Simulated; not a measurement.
## Geometry relaxation, with input and output: Si$_{5}$O (part 1 of 2)

System: Si$_{5}$O (P1, 12 atoms in the cell).
Method: DFT PBE, scalar-relativistic, plane waves, PAW.

The structure was made by a generator, so it may or may not be a known phase. The run did not end well. Figures and captions count atoms from 1; the log counts them from 0 in places.

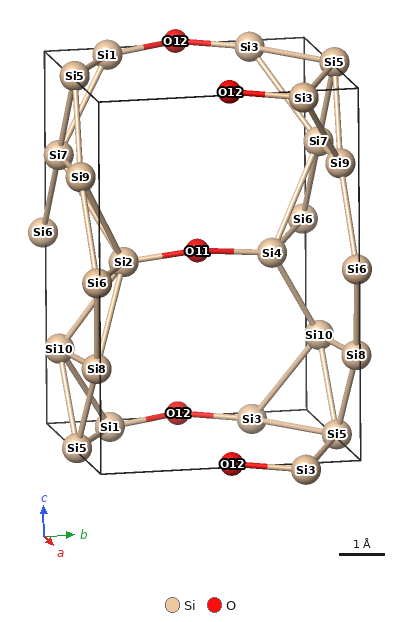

**Figure 1.** The structure as given in the input (ball-and-stick view of the cell of the calculation, seen slightly off an axis; atoms are numbered from 1 in the order of the input). An atom can appear more than once, as a periodic image.

### Outcome

- outcome: stopped at the time limit
- space group (tolerance 0.01 Å): P1 (1)
- final cell: a = 4.745 Å, b = 5.975 Å, c = 8.945 Å, α = 91.43°, β = 89.22°, γ = 89.65°
- hardware: 1 thread of Intel Xeon @ 2.50GHz (Skylake/Cascade Lake), 189 GiB of memory available, shared host
- wall time: 7.6 min
- peak memory: 0.59 GiB

### What went wrong

The run was cut off by its time limit, so the output is incomplete.

### The input
```yaml
crystal:
  lattice:
    - [-4.9893669661, 0.0635041576, -0.1308649819]
    - [-0.1563373203, -0.0184938764, -5.9332882389]
    - [0.1099924276, -8.5370960176, -0.0268132442]
  atoms:
    - { symbol: Si, position: [0.0597336405, 0.2301148221, 0.9904040975] }
    - { symbol: Si, position: [0.4639744442, 0.2037295305, 0.4894296414] }
    - { symbol: Si, position: [0.0371697201, 0.7816231461, 0.9883270389] }
    - { symbol: Si, position: [0.4482117796, 0.7780632635, 0.4910391122] }
    - { symbol: Si, position: [0.5276026621, 0.0065726546, 1.0054891641] }
    - { symbol: Si, position: [-0.0473318799, 5.63332e-05, 0.506856322] }
    - { symbol: Si, position: [0.2809182938, -0.0057110919, 0.7597748921] }
    - { symbol: Si, position: [0.7406508763, 0.0396760698, 0.2460507795] }
    - { symbol: Si, position: [0.7188599336, -0.0126124395, 0.7605143737] }
    - { symbol: Si, position: [0.3043679222, -0.0126586476, 0.2429436392] }
    - { symbol: O, position: [0.4791625299, 0.4842182255, 0.5121084997] }
    - { symbol: O, position: [-0.0133199224, 0.5069281337, 0.0070624397] }
basis:
  ecutwfc: 420
kpoints:
  mp_grid: { grid: [4, 4, 4] }
hamiltonian:
  xc: pbe
scf:
  occupations: { method: gaussian, width: 0.2 }
  lower_state_search: "off"
output:
  forces: true
  stress: true
  eigenvalues: true
relax:
  adjacent_minimum: "off"
  f_tol: 0.025
  max_steps: 60
  cell: { stress_tol: 0.25 }
```

Launched with:
```bash
dft run input.yaml --threads 1 --pin off --max-ram 2560MiB --backend cpu --events-out ev --progress --plain --runs-dir out
```

### Output
```
Engine: dft, x86_64-unknown-linux-gnu
Pseudopotentials: kind: paw
Pseudopotential: Si, paw, valence charge 4, recommended cutoff 420 eV (normal), Si.paw
Pseudopotential: O, paw, valence charge 6, recommended cutoff 420 eV (normal), O.paw
Functional definition: PBE
  parameter kappa = 0.804
  parameter beta = 0.06672455060314922
  exchange = pbe_x(kappa = kappa, mu = beta*pi^2/3)
  correlation = pbe_c(beta = beta)
Crystal: 12 atoms, lattice volume = 252.508 Å³
Basis set: ecut = 420 eV, 4949 PW (Γ), exchange–correlation on 72×80×120 points (8 copies of the dense FFT grid, shifted against one another)
Bands: 38, of which v1, the nominal top of the filled ones, is band 26 counted from 1 (25 counted from 0)
Symmetry: 1 space group operations
Space group: P1 (ITA 1), of the structure as read, at distance tolerance 6.3e-5 Å
k-points: 36 of 64 (time reversal used)
Non-local potential: Si, projectors of the file, l = 0: 2, l = 1: 2, l = 2: 2
Non-local potential: O, projectors of the file, l = 0: 2, l = 1: 2, l = 2: 1
PAW form: soft (Blöchl's): semilocal exchange-correlation on the pseudo side does not see the compensation charge
PAW one-centre angular grid: Si, 110 points (default); XC on 64 Gauss nodes
PAW one-centre angular grid: O, 110 points (default); XC on 64 Gauss nodes
Initial density: superposition of atomic densities (neutral atoms: chi_scale 0, normalization atom), corrected by the library's trained network
Initial wavefunctions: pseudopotential atomic-orbital guess
Functional: x = pbe(κ = 0.804, μ = 0.2195149727645171), c = pbe(β = 0.06672455060314922)
SCF iter   1: F=—  HF=-7486.363262 eV  |F-HF|=—  |Δ(HF+E_count)|=         —  Δρ=5.28e-3  dr2=9.73e-2  ethr=1.77e-3  ⟨swp⟩=8.4  Hψ=7916  notcnv=0
preconditioner: auto → LDOS  [metal: Δε(μ)=0.015 eV  Ē_g=7.857 eV  σ=0.200 eV  W_gap=0.04  n_scr=36 (ndim 8)  ℏωp=16.2 eV  f_vac=0.109  D(μ)=5.12/eV (n_scr^D=34)  β→1.0]
SCF iter   2: F=—  HF=-7486.348681 eV  |F-HF|=—  |Δ(HF+E_count)|=   1.46e-2  Δρ=2.81e-3  dr2=2.38e-2  ethr=1.87e-4  ⟨swp⟩=2.0  Hψ=2539  notcnv=0
SCF iter   3: F=—  HF=-7486.344513 eV  |F-HF|=—  |Δ(HF+E_count)|=   4.17e-3  Δρ=8.22e-4  dr2=2.29e-3  ethr=4.58e-5  ⟨swp⟩=2.0  Hψ=2163  notcnv=0
SCF iter   4: F=—  HF=-7486.344040 eV  |F-HF|=—  |Δ(HF+E_count)|=   4.73e-4  Δρ=1.37e-4  dr2=7.37e-5  ethr=4.40e-6  ⟨swp⟩=2.1  Hψ=2180  notcnv=0
SCF iter   5: F=—  HF=-7486.344315 eV  |F-HF|=—  |Δ(HF+E_count)|=   2.74e-4  Δρ=4.25e-5  dr2=7.26e-6  ethr=1.42e-7  ⟨swp⟩=2.1  Hψ=2123  notcnv=0
SCF iter   6: F=—  HF=-7486.344315 eV  |F-HF|=—  |Δ(HF+E_count)|=   1.60e-7  Δρ=9.55e-6  dr2=3.67e-7  ethr=1.40e-8  ⟨swp⟩=2.0  Hψ=2036  notcnv=0
SCF iter   7: F=-7486.344315 eV  HF=-7486.344315 eV  |F-HF|=1.03e-8  |Δ(HF+E_count)|=   1.21e-8  Δρ=2.73e-6  dr2=2.85e-8  ethr=1.92e-10  ⟨swp⟩=13.5  Hψ=7623  notcnv=0
SCF 1 converged in 7 iterations: F = -7486.344315 eV  dr2 = 2.85e-8
  greatest PAW one-centre occupation: 0.865 electrons in one spin orbital (limit 2), on the O atom at site 11 (counted from 0), in its partial waves of l = 0
relax step   1: F+E_penalty+E_count = -7486.34431469 eV  Δ(F+E_penalty+E_count) = +0.000e0 eV  max|allowed force component| = 2.851e0 eV/Å  Δτ_max = 0.0000 Å  P = -0.391 GPa  Ω = 252.508 Å³  (7 SCF iters, dr2 threshold 1.00e-7 eV, accepted)
Crystal: 12 atoms, lattice volume = 241.169 Å³
Basis set: ecut = 420 eV, 4707 PW (Γ), exchange–correlation on 72×80×120 points (8 copies of the dense FFT grid, shifted against one another)
Initial density: handed on by an earlier stage of this run
Initial wavefunctions: those handed on with the density
iter 1 solved again at ethr=7.07e-4 eV; its pass at ethr=3.10e-3 eV (dr2=3.68e-1 eV) is discarded
SCF iter   1: F=—  HF=-7487.618332 eV  |F-HF|=—  |Δ(HF+E_count)|=         —  Δρ=9.43e-3  dr2=3.75e-1  ethr=7.07e-4  ⟨swp⟩=1.0  Hψ=8611  notcnv=0
preconditioner: auto → LDOS  [metal: Δε(μ)=0.049 eV  Ē_g=8.041 eV  σ=0.200 eV  W_gap=0.14  n_scr=36 (ndim 8)  ℏωp=16.6 eV  f_vac=0.101  D(μ)=3.35/eV (n_scr^D=16)  β→1.0]
SCF iter   2: F=—  HF=-7487.594520 eV  |F-HF|=—  |Δ(HF+E_count)|=   2.38e-2  Δρ=6.03e-3  dr2=2.24e-1  ethr=7.07e-4  ⟨swp⟩=2.7  Hψ=2668  notcnv=0
SCF iter   3: F=—  HF=-7487.527746 eV  |F-HF|=—  |Δ(HF+E_count)|=   6.68e-2  Δρ=1.07e-3  dr2=4.88e-3  ethr=4.30e-4  ⟨swp⟩=2.2  Hψ=2143  notcnv=0
SCF iter   4: F=—  HF=-7487.526704 eV  |F-HF|=—  |Δ(HF+E_count)|=   1.04e-3  Δρ=2.23e-4  dr2=2.06e-4  ethr=9.39e-6  ⟨swp⟩=2.0  Hψ=2271  notcnv=0
SCF iter   5: F=—  HF=-7487.526515 eV  |F-HF|=—  |Δ(HF+E_count)|=   1.89e-4  Δρ=5.65e-5  dr2=8.16e-6  ethr=3.97e-7  ⟨swp⟩=2.0  Hψ=2086  notcnv=0
SCF iter   6: F=-7487.526519 eV  HF=-7487.526519 eV  |F-HF|=1.84e-7  |Δ(HF+E_count)|=   3.45e-6  Δρ=1.56e-5  dr2=6.01e-7  ethr=2.31e-9  ⟨swp⟩=12.8  Hψ=7927  notcnv=0
SCF 2 converged in 6 iterations: F = -7487.526519 eV  dr2 = 6.01e-7
  greatest PAW one-centre occupation: 0.863 electrons in one spin orbital (limit 2), on the O atom at site 11 (counted from 0), in its partial waves of l = 0
relax step   2: F+E_penalty+E_count = -7487.52651905 eV  Δ(F+E_penalty+E_count) = -1.182e0 eV  max|allowed force component| = 1.395e0 eV/Å  Δτ_max = 0.1421 Å  P = -0.277 GPa  Ω = 241.169 Å³  energy of the carried Pulay correction = +7.759e-3 eV  (6 SCF iters, dr2 threshold 1.20e-6 eV, accepted)
Crystal: 12 atoms, lattice volume = 241.865 Å³
Basis set: ecut = 420 eV, 4741 PW (Γ), exchange–correlation on 72×80×120 points (8 copies of the dense FFT grid, shifted against one another)
iter 1 solved again at ethr=8.09e-4 eV; its pass at ethr=3.10e-3 eV (dr2=4.21e-1 eV) is discarded
SCF iter   1: F=—  HF=-7487.980939 eV  |F-HF|=—  |Δ(HF+E_count)|=         —  Δρ=1.06e-2  dr2=4.28e-1  ethr=8.09e-4  ⟨swp⟩=1.0  Hψ=8559  notcnv=0
preconditioner: auto → LDOS  [metal: Δε(μ)=0.028 eV  Ē_g=8.049 eV  σ=0.200 eV  W_gap=0.08  n_scr=38 (ndim 8)  ℏωp=16.5 eV  f_vac=0.106  D(μ)=3.70/eV (n_scr^D=16)  β→1.0]
SCF iter   2: F=—  HF=-7487.946235 eV  |F-HF|=—  |Δ(HF+E_count)|=   3.47e-2  Δρ=4.41e-3  dr2=1.07e-1  ethr=8.09e-4  ⟨swp⟩=2.2  Hψ=2506  notcnv=0
SCF iter   3: F=—  HF=-7487.919518 eV  |F-HF|=—  |Δ(HF+E_count)|=   2.67e-2  Δρ=1.16e-3  dr2=7.03e-3  ethr=2.06e-4  ⟨swp⟩=2.1  Hψ=2163  notcnv=0
SCF iter   4: F=—  HF=-7487.917869 eV  |F-HF|=—  |Δ(HF+E_count)|=   1.65e-3  Δρ=2.27e-4  dr2=2.47e-4  ethr=1.35e-5  ⟨swp⟩=2.1  Hψ=2256  notcnv=0
SCF iter   5: F=—  HF=-7487.917700 eV  |F-HF|=—  |Δ(HF+E_count)|=   1.69e-4  Δρ=7.12e-5  dr2=1.31e-5  ethr=4.75e-7  ⟨swp⟩=2.0  Hψ=2143  notcnv=0
SCF iter   6: F=-7487.917703 eV  HF=-7487.917703 eV  |F-HF|=2.71e-7  |Δ(HF+E_count)|=   2.87e-6  Δρ=1.94e-5  dr2=7.80e-7  ethr=2.31e-9  ⟨swp⟩=12.2  Hψ=8035  notcnv=0
SCF 3 converged in 6 iterations: F = -7487.917703 eV  dr2 = 7.80e-7
relax step   3: F+E_penalty+E_count = -7487.91770308 eV  Δ(F+E_penalty+E_count) = -3.912e-1 eV  max|allowed force component| = 6.416e-1 eV/Å  Δτ_max = 0.2000 Å  P = -0.085 GPa  Ω = 241.865 Å³  energy of the carried Pulay correction = +7.272e-3 eV  (6 SCF iters, dr2 threshold 1.20e-6 eV, accepted)
Crystal: 12 atoms, lattice volume = 245.167 Å³
Basis set: ecut = 420 eV, 4793 PW (Γ), exchange–correlation on 72×80×120 points (8 copies of the dense FFT grid, shifted against one another)
iter 1 solved again at ethr=4.47e-4 eV; its pass at ethr=3.10e-3 eV (dr2=2.33e-1 eV) is discarded
SCF iter   1: F=—  HF=-7488.205480 eV  |F-HF|=—  |Δ(HF+E_count)|=         —  Δρ=6.92e-3  dr2=2.40e-1  ethr=4.47e-4  ⟨swp⟩=1.1  Hψ=7753  notcnv=0
preconditioner: auto → LDOS  [metal: Δε(μ)=0.034 eV  Ē_g=8.003 eV  σ=0.200 eV  W_gap=0.09  n_scr=38 (ndim 8)  ℏωp=16.4 eV  f_vac=0.106  D(μ)=3.38/eV (n_scr^D=16)  β→1.0]
SCF iter   2: F=—  HF=-7488.176985 eV  |F-HF|=—  |Δ(HF+E_count)|=   2.85e-2  Δρ=2.86e-3  dr2=5.33e-2  ethr=4.47e-4  ⟨swp⟩=2.1  Hψ=1995  notcnv=0
SCF iter   3: F=—  HF=-7488.165721 eV  |F-HF|=—  |Δ(HF+E_count)|=   1.13e-2  Δρ=6.97e-4  dr2=3.35e-3  ethr=1.03e-4  ⟨swp⟩=2.1  Hψ=2062  notcnv=0
SCF iter   4: F=—  HF=-7488.164962 eV  |F-HF|=—  |Δ(HF+E_count)|=   7.59e-4  Δρ=1.37e-4  dr2=1.24e-4  ethr=6.43e-6  ⟨swp⟩=2.1  Hψ=2242  notcnv=0
SCF iter   5: F=—  HF=-7488.164974 eV  |F-HF|=—  |Δ(HF+E_count)|=   1.29e-5  Δρ=3.84e-5  dr2=4.27e-6  ethr=2.38e-7  ⟨swp⟩=2.4  Hψ=2276  notcnv=0
SCF iter   6: F=-7488.164977 eV  HF=-7488.164977 eV  |F-HF|=1.45e-7  |Δ(HF+E_count)|=   2.50e-6  Δρ=1.09e-5  dr2=3.54e-7  ethr=2.31e-9  ⟨swp⟩=11.1  Hψ=7645  notcnv=0
SCF 4 converged in 6 iterations: F = -7488.164977 eV  dr2 = 3.54e-7
  greatest PAW one-centre occupation: 0.864 electrons in one spin orbital (limit 2), on the O atom at site 11 (counted from 0), in its partial waves of l = 0
relax step   4: F+E_penalty+E_count = -7488.16497712 eV  Δ(F+E_penalty+E_count) = -2.473e-1 eV  max|allowed force component| = 5.386e-1 eV/Å  Δτ_max = 0.1097 Å  P = -1.160 GPa  Ω = 245.167 Å³  energy of the carried Pulay correction = +4.982e-3 eV  (6 SCF iters, dr2 threshold 1.20e-6 eV, accepted)
Crystal: 12 atoms, lattice volume = 242.229 Å³
Basis set: ecut = 420 eV, 4725 PW (Γ), exchange–correlation on 72×80×120 points (8 copies of the dense FFT grid, shifted against one another)
iter 1 solved again at ethr=6.82e-4 eV; its pass at ethr=3.10e-3 eV (dr2=3.55e-1 eV) is discarded
SCF iter   1: F=—  HF=-7488.623231 eV  |F-HF|=—  |Δ(HF+E_count)|=         —  Δρ=1.14e-2  dr2=3.64e-1  ethr=6.82e-4  ⟨swp⟩=1.0  Hψ=8486  notcnv=0
preconditioner: auto → LDOS  [metal: Δε(μ)=0.089 eV  Ē_g=8.133 eV  σ=0.200 eV  W_gap=0.24  n_scr=36 (ndim 8)  ℏωp=16.5 eV  f_vac=0.098  D(μ)=2.59/eV (n_scr^D=10)  β→1.0]
SCF iter   2: F=—  HF=-7488.578590 eV  |F-HF|=—  |Δ(HF+E_count)|=   4.46e-2  Δρ=4.71e-3  dr2=1.30e-1  ethr=6.82e-4  ⟨swp⟩=2.4  Hψ=2609  notcnv=0
SCF iter   3: F=—  HF=-7488.542481 eV  |F-HF|=—  |Δ(HF+E_count)|=   3.61e-2  Δρ=1.10e-3  dr2=6.14e-3  ethr=2.49e-4  ⟨swp⟩=2.1  Hψ=2125  notcnv=0
SCF iter   4: F=—  HF=-7488.540983 eV  |F-HF|=—  |Δ(HF+E_count)|=   1.50e-3  Δρ=3.08e-4  dr2=3.41e-4  ethr=1.18e-5  ⟨swp⟩=2.0  Hψ=2270  notcnv=0
SCF iter   5: F=—  HF=-7488.540822 eV  |F-HF|=—  |Δ(HF+E_count)|=   1.61e-4  Δρ=8.20e-5  dr2=1.42e-5  ethr=6.56e-7  ⟨swp⟩=2.0  Hψ=2217  notcnv=0
SCF iter   6: F=—  HF=-7488.540826 eV  |F-HF|=—  |Δ(HF+E_count)|=   4.70e-6  Δρ=4.05e-5  dr2=3.28e-6  ethr=2.31e-9  ⟨swp⟩=11.9  Hψ=8124  notcnv=0
SCF iter   7: F=-7488.540827 eV  HF=-7488.540827 eV  |F-HF|=1.48e-7  |Δ(HF+E_count)|=   3.82e-7  Δρ=8.81e-6  dr2=1.37e-7  ethr=2.31e-9  ⟨swp⟩=6.0  Hψ=6139  notcnv=0
SCF 5 converged in 7 iterations: F = -7488.540827 eV  dr2 = 1.37e-7
relax step   5: F+E_penalty+E_count = -7488.54082695 eV  Δ(F+E_penalty+E_count) = -3.758e-1 eV  max|allowed force component| = 1.502e0 eV/Å  Δτ_max = 0.1901 Å  P = +0.505 GPa  Ω = 242.229 Å³  energy of the carried Pulay correction = +7.018e-3 eV  (7 SCF iters, dr2 threshold 1.20e-6 eV, accepted)
Crystal: 12 atoms, lattice volume = 243.015 Å³
Basis set: ecut = 420 eV, 4745 PW (Γ), exchange–correlation on 72×80×120 points (8 copies of the dense FFT grid, shifted against one another)
iter 1 solved again at ethr=5.99e-4 eV; its pass at ethr=3.10e-3 eV (dr2=3.11e-1 eV) is discarded
SCF iter   1: F=—  HF=-7489.252129 eV  |F-HF|=—  |Δ(HF+E_count)|=         —  Δρ=9.84e-3  dr2=3.23e-1  ethr=5.99e-4  ⟨swp⟩=1.0  Hψ=8382  notcnv=0
preconditioner: auto → LDOS  [metal: Δε(μ)=0.106 eV  Ē_g=8.229 eV  σ=0.200 eV  W_gap=0.28  n_scr=36 (ndim 8)  ℏωp=16.5 eV  f_vac=0.105  D(μ)=2.10/eV (n_scr^D=4)  β→1.0]
SCF iter   2: F=—  HF=-7489.232474 eV  |F-HF|=—  |Δ(HF+E_count)|=   1.97e-2  Δρ=5.27e-3  dr2=1.84e-1  ethr=5.99e-4  ⟨swp⟩=2.6  Hψ=2622  notcnv=0
SCF iter   3: F=—  HF=-7489.182173 eV  |F-HF|=—  |Δ(HF+E_count)|=   5.03e-2  Δρ=1.17e-3  dr2=5.90e-3  ethr=3.54e-4  ⟨swp⟩=2.2  Hψ=2152  notcnv=0
SCF iter   4: F=—  HF=-7489.180765 eV  |F-HF|=—  |Δ(HF+E_count)|=   1.41e-3  Δρ=3.43e-4  dr2=3.12e-4  ethr=1.14e-5  ⟨swp⟩=2.0  Hψ=2249  notcnv=0
SCF iter   5: F=—  HF=-7489.180819 eV  |F-HF|=—  |Δ(HF+E_count)|=   5.47e-5  Δρ=8.77e-5  dr2=1.47e-5  ethr=6.01e-7  ⟨swp⟩=2.0  Hψ=2236  notcnv=0
SCF iter   6: F=—  HF=-7489.180823 eV  |F-HF|=—  |Δ(HF+E_count)|=   3.16e-6  Δρ=2.66e-5  dr2=1.32e-6  ethr=2.83e-8  ⟨swp⟩=2.0  Hψ=2219  notcnv=0
SCF iter   7: F=-7489.180823 eV  HF=-7489.180823 eV  |F-HF|=9.42e-8  |Δ(HF+E_count)|=   7.49e-7  Δρ=6.59e-6  dr2=8.22e-8  ethr=2.31e-9  ⟨swp⟩=10.9  Hψ=6842  notcnv=0
SCF 6 converged in 7 iterations: F = -7489.180823 eV  dr2 = 8.22e-8
  greatest PAW one-centre occupation: 0.863 electrons in one spin orbital (limit 2), on the O atom at site 10 (counted from 0), in its partial waves of l = 0
relax step   6: F+E_penalty+E_count = -7489.18082340 eV  Δ(F+E_penalty+E_count) = -6.400e-1 eV  max|allowed force component| = 1.105e0 eV/Å  Δτ_max = 0.2000 Å  P = +1.386 GPa  Ω = 243.015 Å³  energy of the carried Pulay correction = +6.471e-3 eV  (7 SCF iters, dr2 threshold 1.20e-6 eV, accepted)
Crystal: 12 atoms, lattice volume = 247.608 Å³
Basis set: ecut = 420 eV, 4829 PW (Γ), exchange–correlation on 72×80×120 points (8 copies of the dense FFT grid, shifted against one another)
iter 1 solved again at ethr=5.77e-4 eV; its pass at ethr=3.10e-3 eV (dr2=3.00e-1 eV) is discarded
SCF iter   1: F=—  HF=-7489.748672 eV  |F-HF|=—  |Δ(HF+E_count)|=         —  Δρ=8.82e-3  dr2=3.14e-1  ethr=5.77e-4  ⟨swp⟩=1.0  Hψ=8045  notcnv=0
preconditioner: auto → LDOS  [metal: Δε(μ)=0.014 eV  Ē_g=8.241 eV  σ=0.200 eV  W_gap=0.04  n_scr=36 (ndim 8)  ℏωp=16.3 eV  f_vac=0.119  D(μ)=1.99/eV (n_scr^D=4)  β→1.0]
SCF iter   2: F=—  HF=-7489.734572 eV  |F-HF|=—  |Δ(HF+E_count)|=   1.41e-2  Δρ=5.43e-3  dr2=2.17e-1  ethr=5.77e-4  ⟨swp⟩=2.9  Hψ=2655  notcnv=0
SCF iter   3: F=—  HF=-7489.671322 eV  |F-HF|=—  |Δ(HF+E_count)|=   6.32e-2  Δρ=9.95e-4  dr2=4.54e-3  ethr=4.18e-4  ⟨swp⟩=2.2  Hψ=2037  notcnv=0  defer=1
SCF iter   4: F=—  HF=-7489.670373 eV  |F-HF|=—  |Δ(HF+E_count)|=   9.49e-4  Δρ=2.75e-4  dr2=2.28e-4  ethr=8.73e-6  ⟨swp⟩=2.0  Hψ=2316  notcnv=0  defer=1
SCF iter   5: F=—  HF=-7489.670826 eV  |F-HF|=—  |Δ(HF+E_count)|=   4.54e-4  Δρ=6.84e-5  dr2=1.10e-5  ethr=4.39e-7  ⟨swp⟩=2.0  Hψ=2205  notcnv=0  defer=1
SCF iter   6: F=-7489.670828 eV  HF=-7489.670827 eV  |F-HF|=1.19e-7  |Δ(HF+E_count)|=   1.20e-6  Δρ=2.16e-5  dr2=7.83e-7  ethr=2.31e-9  ⟨swp⟩=12.2  Hψ=7937  notcnv=0
SCF 7 converged in 6 iterations: F = -7489.670828 eV  dr2 = 7.83e-7
  greatest PAW one-centre occupation: 0.862 electrons in one spin orbital (limit 2), on the O atom at site 10 (counted from 0), in its partial waves of l = 0
relax step   7: F+E_penalty+E_count = -7489.67082752 eV  Δ(F+E_penalty+E_count) = -4.900e-1 eV  max|allowed force component| = 5.734e-1 eV/Å  Δτ_max = 0.1956 Å  P = +1.056 GPa  Ω = 247.608 Å³  energy of the carried Pulay correction = +3.310e-3 eV  (6 SCF iters, dr2 threshold 1.20e-6 eV, accepted)
Crystal: 12 atoms, lattice volume = 253.486 Å³
Basis set: ecut = 420 eV, 4927 PW (Γ), exchange–correlation on 72×80×120 points (8 copies of the dense FFT grid, shifted against one another)
iter 1 solved again at ethr=9.69e-4 eV; its pass at ethr=3.10e-3 eV (dr2=5.04e-1 eV) is discarded
```
